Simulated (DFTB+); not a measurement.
C2H4BrFSi: geometry relaxation (part 3 of 3)

The same run, continued: C2H4BrFSi; GFN1-xTB, R-SCC, dispersion built in (DFTB+ 25.1). The geometry comes from this level: GFN2-xTB.

Geometry of the input (Å):
```
F  -0.1153  -1.2355  -1.6835
C  0.2043  -0.1384  -0.9269
C  0.7297  -0.4625  0.4858
Si -0.9359  0.4042  0.4780
Br -0.8908  2.5739  0.9074
H  0.7917  0.5425  -1.5365
H  0.7740  -1.5203  0.7054
H  1.6412  0.0417  0.7780
H  -2.1988  -0.2057  0.7923
```

## File detailed.out, continued
```
Fermi level:                        -0.3153448984 H           -8.5810 eV
Band energy:                       -16.5318732313 H         -449.8552 eV
TS:                                  0.0000000000 H            0.0000 eV
Band free energy (E-TS):           -16.5318732313 H         -449.8552 eV
Extrapolated E(0K):                -16.5318732313 H         -449.8552 eV
Input / Output electrons (q):     30.0000000000     30.0000000000

Energy H0:                         -17.3949245818 H         -473.3400 eV
Energy SCC:                          0.0212317409 H            0.5777 eV
Total Electronic energy:           -17.3736928409 H         -472.7622 eV
Repulsive energy:                    0.1177799077 H            3.2050 eV
Halogen correction energy:           0.0000000000 H            0.0000 eV
Total energy:                      -17.2591261484 H         -469.6447 eV
Extrapolated to 0:                 -17.2591261484 H         -469.6447 eV
Total Mermin free energy:          -17.2591261484 H         -469.6447 eV
Force related energy:              -17.2591261484 H         -469.6447 eV

Non-constrained calculation

SCC converged

Full geometry written in geo_end.{xyz|gen}

Total Forces
    1     -0.000335531526      0.000133439128     -0.000105038793
    2     -0.000131261834      0.000181146114      0.000852685298
    3      0.000146214998     -0.000169017565     -0.000171597581
    4     -0.000083206995      0.000344903399     -0.000496306349
    5     -0.000125532406      0.000046308868     -0.000183682233
    6     -0.000400331610      0.000011987862      0.000149732490
    7     -0.000057041490     -0.000206949759      0.000160103029
    8      0.000148215460     -0.000103976717      0.000160597818
    9      0.000838475403     -0.000237841329     -0.000366493679

Maximal derivative component:        0.852685E-03 au

Dipole moment:   -0.14876646    0.26984903    0.57209685 au
Dipole moment:   -0.37812665    0.68588788    1.45412525 Debye

Geometry converged
```

## Trajectory as extended XYZ (Å, eV, eV/Å), 22 frames, from step=0 to step=21
```
9
Properties=species:S:1:pos:R:3 step=0 energy=-469.50357
F    -0.1153   -1.2355   -1.6835
C     0.2043   -0.1384   -0.9269
C     0.7297   -0.4625    0.4858
Si   -0.9359    0.4042    0.4780
Br   -0.8908    2.5739    0.9074
H     0.7917    0.5425   -1.5365
H     0.7740   -1.5203    0.7054
H     1.6412    0.0417    0.7780
H    -2.1988   -0.2057    0.7923
9
Properties=species:S:1:pos:R:3 step=1 energy=-469.55073
F    -0.1122   -1.2408   -1.6857
C     0.1904   -0.1310   -0.9325
C     0.7271   -0.4635    0.4982
Si   -0.9340    0.4041    0.4752
Br   -0.8917    2.5777    0.9091
H     0.7960    0.5422   -1.5379
H     0.7770   -1.5234    0.7041
H     1.6451    0.0408    0.7772
H    -2.1976   -0.2063    0.7923
9
Properties=species:S:1:pos:R:3 step=2 energy=-469.60859
F    -0.1015   -1.2530   -1.6901
C     0.1536   -0.1147   -0.9467
C     0.7160   -0.4620    0.5275
Si   -0.9313    0.4074    0.4702
Br   -0.8947    2.5876    0.9138
H     0.8081    0.5398   -1.5412
H     0.7869   -1.5340    0.7000
H     1.6561    0.0368    0.7744
H    -2.1932   -0.2080    0.7921
9
Properties=species:S:1:pos:R:3 step=3 energy=-469.61495
F    -0.0969   -1.2546   -1.6901
C     0.1460   -0.1126   -0.9518
C     0.7121   -0.4608    0.5333
Si   -0.9331    0.4114    0.4713
Br   -0.8962    2.5902    0.9155
H     0.8104    0.5370   -1.5408
H     0.7907   -1.5360    0.6979
H     1.6580    0.0339    0.7728
H    -2.1910   -0.2085    0.7919
9
Properties=species:S:1:pos:R:3 step=4 energy=-469.62164
F    -0.0890   -1.2560   -1.6893
C     0.1382   -0.1117   -0.9568
C     0.7056   -0.4590    0.5380
Si   -0.9366    0.4193    0.4739
Br   -0.8992    2.5948    0.9185
H     0.8128    0.5310   -1.5392
H     0.7966   -1.5369    0.6938
H     1.6590    0.0278    0.7694
H    -2.1875   -0.2093    0.7917
9
Properties=species:S:1:pos:R:3 step=5 energy=-469.62675
F    -0.0814   -1.2571   -1.6885
C     0.1342   -0.1123   -0.9573
C     0.6998   -0.4575    0.5382
Si   -0.9394    0.4270    0.4763
Br   -0.9026    2.6001    0.9219
H     0.8143    0.5246   -1.5370
H     0.8016   -1.5356    0.6893
H     1.6580    0.0212    0.7654
H    -2.1846   -0.2103    0.7917
9
Properties=species:S:1:pos:R:3 step=6 energy=-469.63243
F    -0.0716   -1.2590   -1.6873
C     0.1322   -0.1144   -0.9535
C     0.6929   -0.4561    0.5346
Si   -0.9421    0.4368    0.4788
Br   -0.9078    2.6086    0.9270
H     0.8156    0.5159   -1.5336
H     0.8071   -1.5320    0.6826
H     1.6549    0.0120    0.7593
H    -2.1813   -0.2118    0.7921
9
Properties=species:S:1:pos:R:3 step=7 energy=-469.63498
F    -0.0670   -1.2608   -1.6867
C     0.1338   -0.1163   -0.9484
C     0.6906   -0.4560    0.5302
Si   -0.9426    0.4411    0.4791
Br   -0.9112    2.6143    0.9304
H     0.8162    0.5119   -1.5313
H     0.8083   -1.5291    0.6787
H     1.6522    0.0076    0.7553
H    -2.1802   -0.2126    0.7927
9
Properties=species:S:1:pos:R:3 step=8 energy=-469.63607
F    -0.0660   -1.2625   -1.6862
C     0.1358   -0.1174   -0.9456
C     0.6909   -0.4565    0.5280
Si   -0.9419    0.4420    0.4782
Br   -0.9133    2.6172    0.9322
H     0.8166    0.5113   -1.5301
H     0.8069   -1.5283    0.6769
H     1.6513    0.0070    0.7532
H    -2.1803   -0.2128    0.7933
9
Properties=species:S:1:pos:R:3 step=9 energy=-469.63709
F    -0.0654   -1.2649   -1.6854
C     0.1378   -0.1186   -0.9441
C     0.6919   -0.4572    0.5270
Si   -0.9410    0.4429    0.4768
Br   -0.9160    2.6201    0.9344
H     0.8176    0.5116   -1.5287
H     0.8043   -1.5288    0.6750
H     1.6513    0.0075    0.7508
H    -2.1804   -0.2127    0.7943
9
Properties=species:S:1:pos:R:3 step=10 energy=-469.63842
F    -0.0640   -1.2688   -1.6835
C     0.1398   -0.1205   -0.9437
C     0.6930   -0.4580    0.5267
Si   -0.9398    0.4452    0.4749
Br   -0.9209    2.6242    0.9381
H     0.8198    0.5120   -1.5265
H     0.7997   -1.5306    0.6717
H     1.6523    0.0086    0.7464
H    -2.1800   -0.2121    0.7958
9
Properties=species:S:1:pos:R:3 step=11 energy=-469.63956
F    -0.0618   -1.2729   -1.6809
C     0.1411   -0.1224   -0.9448
C     0.6934   -0.4583    0.5272
Si   -0.9389    0.4487    0.4733
Br   -0.9269    2.6278    0.9423
H     0.8226    0.5119   -1.5240
H     0.7949   -1.5331    0.6682
H     1.6543    0.0093    0.7414
H    -2.1785   -0.2111    0.7974
9
Properties=species:S:1:pos:R:3 step=12 energy=-469.64029
F    -0.0596   -1.2754   -1.6788
C     0.1412   -0.1236   -0.9464
C     0.6929   -0.4581    0.5279
Si   -0.9386    0.4520    0.4726
Br   -0.9319    2.6291    0.9453
H     0.8249    0.5112   -1.5224
H     0.7913   -1.5349    0.6658
H     1.6562    0.0093    0.7376
H    -2.1764   -0.2097    0.7984
9
Properties=species:S:1:pos:R:3 step=13 energy=-469.64083
F    -0.0580   -1.2765   -1.6771
C     0.1409   -0.1239   -0.9475
C     0.6924   -0.4575    0.5281
Si   -0.9384    0.4542    0.4723
Br   -0.9357    2.6286    0.9473
H     0.8266    0.5102   -1.5217
H     0.7886   -1.5356    0.6646
H     1.6577    0.0085    0.7350
H    -2.1741   -0.2081    0.7990
9
Properties=species:S:1:pos:R:3 step=14 energy=-469.64139
F    -0.0565   -1.2772   -1.6753
C     0.1407   -0.1237   -0.9482
C     0.6919   -0.4565    0.5277
Si   -0.9376    0.4557    0.4720
Br   -0.9402    2.6269    0.9492
H     0.8283    0.5089   -1.5215
H     0.7853   -1.5355    0.6642
H     1.6593    0.0071    0.7323
H    -2.1711   -0.2058    0.7996
9
Properties=species:S:1:pos:R:3 step=15 energy=-469.64198
F    -0.0552   -1.2777   -1.6736
C     0.1409   -0.1230   -0.9483
C     0.6920   -0.4554    0.5267
Si   -0.9362    0.4564    0.4714
Br   -0.9456    2.6248    0.9513
H     0.8302    0.5072   -1.5218
H     0.7808   -1.5344    0.6643
H     1.6609    0.0049    0.7295
H    -2.1677   -0.2029    0.8004
9
Properties=species:S:1:pos:R:3 step=16 energy=-469.64245
F    -0.0546   -1.2780   -1.6723
C     0.1417   -0.1221   -0.9480
C     0.6926   -0.4544    0.5255
Si   -0.9344    0.4562    0.4705
Br   -0.9507    2.6235    0.9534
H     0.8318    0.5058   -1.5225
H     0.7763   -1.5328    0.6650
H     1.6624    0.0025    0.7272
H    -2.1652   -0.2006    0.8013
9
Properties=species:S:1:pos:R:3 step=17 energy=-469.64280
F    -0.0544   -1.2783   -1.6718
C     0.1426   -0.1215   -0.9479
C     0.6936   -0.4537    0.5247
Si   -0.9328    0.4556    0.4698
Br   -0.9547    2.6233    0.9551
H     0.8331    0.5048   -1.5236
H     0.7729   -1.5312    0.6659
H     1.6637    0.0002    0.7258
H    -2.1640   -0.1993    0.8021
9
Properties=species:S:1:pos:R:3 step=18 energy=-469.64316
F    -0.0545   -1.2785   -1.6717
C     0.1438   -0.1210   -0.9483
C     0.6948   -0.4529    0.5241
Si   -0.9313    0.4554    0.4692
Br   -0.9591    2.6241    0.9571
H     0.8344    0.5038   -1.5253
H     0.7696   -1.5295    0.6673
H     1.6658   -0.0027    0.7246
H    -2.1635   -0.1987    0.8030
9
Properties=species:S:1:pos:R:3 step=19 energy=-469.64369
F    -0.0547   -1.2787   -1.6720
C     0.1455   -0.1205   -0.9495
C     0.6964   -0.4515    0.5235
Si   -0.9296    0.4560    0.4688
Br   -0.9658    2.6257    0.9601
H     0.8366    0.5023   -1.5284
H     0.7650   -1.5275    0.6698
H     1.6697   -0.0075    0.7232
H    -2.1630   -0.1983    0.8045
9
Properties=species:S:1:pos:R:3 step=20 energy=-469.64426
F    -0.0550   -1.2788   -1.6727
C     0.1475   -0.1201   -0.9514
C     0.6982   -0.4495    0.5229
Si   -0.9283    0.4580    0.4687
Br   -0.9743    2.6278    0.9638
H     0.8393    0.5003   -1.5325
H     0.7596   -1.5255    0.6731
H     1.6754   -0.0138    0.7219
H    -2.1624   -0.1984    0.8063
9
Properties=species:S:1:pos:R:3 step=21 energy=-469.64475
F    -0.0554   -1.2786   -1.6736
C     0.1486   -0.1203   -0.9532
C     0.6990   -0.4477    0.5228
Si   -0.9288    0.4619    0.4691
Br   -0.9808    2.6290    0.9663
H     0.8413    0.4988   -1.5360
H     0.7562   -1.5253    0.6760
H     1.6813   -0.0188    0.7214
H    -2.1613   -0.1991    0.8072
```

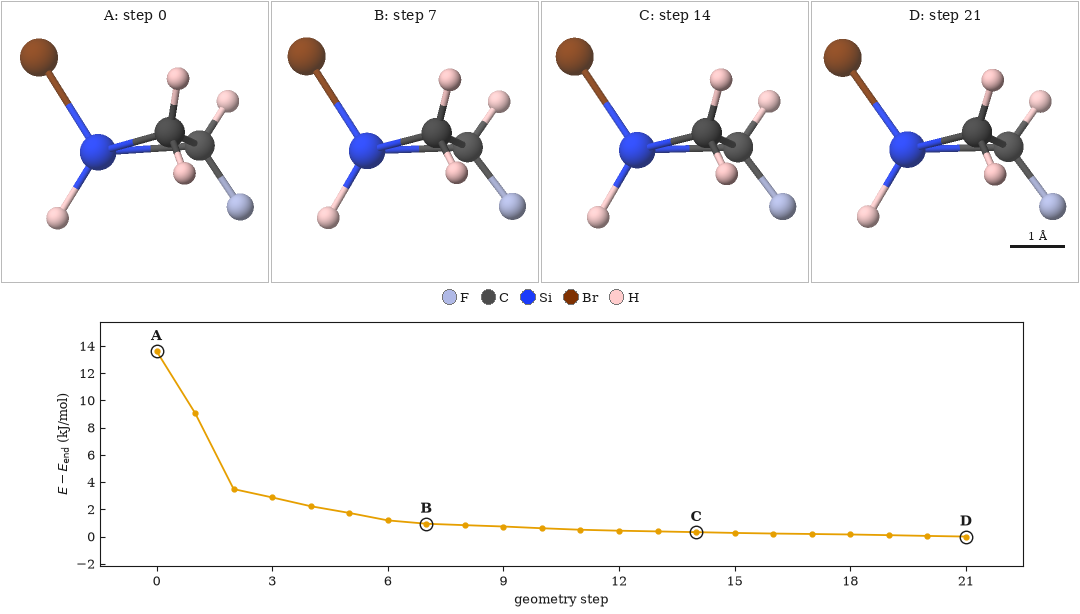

Figure 1. Frames of the relaxation (ball-and-stick view, seen at a tilt) above the curves, on which the letters mark them (steps are counted from 0).

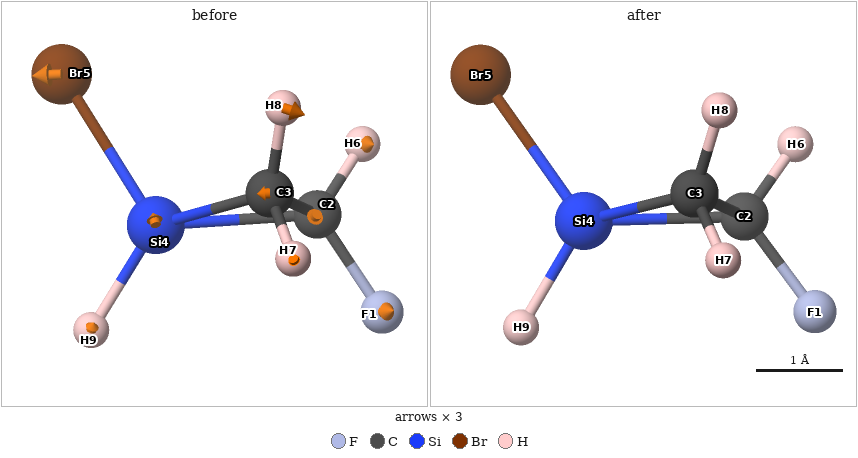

Figure 2. Before (left) and after (right) the relaxation, at one scale (ball-and-stick view, seen at a tilt). The orange arrows give the displacements, magnified 3 times. Over 21 geometry steps the energy falls by 13.6 kJ/mol. Br5 moves most after the best rigid fit: 0.12 Å. By element the largest moves are Br 0.12 Å, H 0.09 Å, F 0.07 Å, C 0.06 Å, Si 0.06 Å. Among the contacts that change: C2–C3 1.542 → 1.609 Å, C3–Si4 1.878 → 1.865 Å, C2–Si4 1.889 → 1.877 Å, Si4–Br5 2.212 → 2.224 Å. Among the angles that change: F1–C2–Si4 120.0° → 124.8°, C3–C2–H6 117.5° → 112.7°, Si4–C3–H8 122.2° → 126.8°. (Atoms are counted from 1 in the order of the input.)

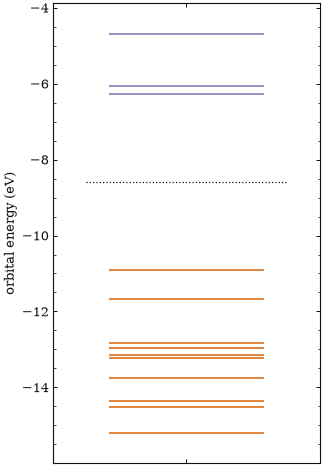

Figure 3. Orbital energies near the frontier; the dotted line parts filled from empty levels, and levels within 0.02 eV of each other stand side by side. Highest filled −10.90 eV, lowest empty −6.26 eV, 4.64 eV apart.

## Key numbers

- outcome: converged
- Mermin free energy: −17.259126 hartree
- basis functions: 38
- largest force: 0.049 eV/Å
- HOMO: −10.90 eV
- LUMO: −6.26 eV
- dipole moment: 1.65 D
- peak memory: 0.072 GiB

## Remarks

Settings noted for this run: optimiser.

Timing: the DFTB+ run behind this (9 atoms in its input) took 0.3 s (wall time) on one thread of AMD EPYC 9R45 (Zen 5). Command: `dftb+ > run.log`. The host was shared, so the time is rough.
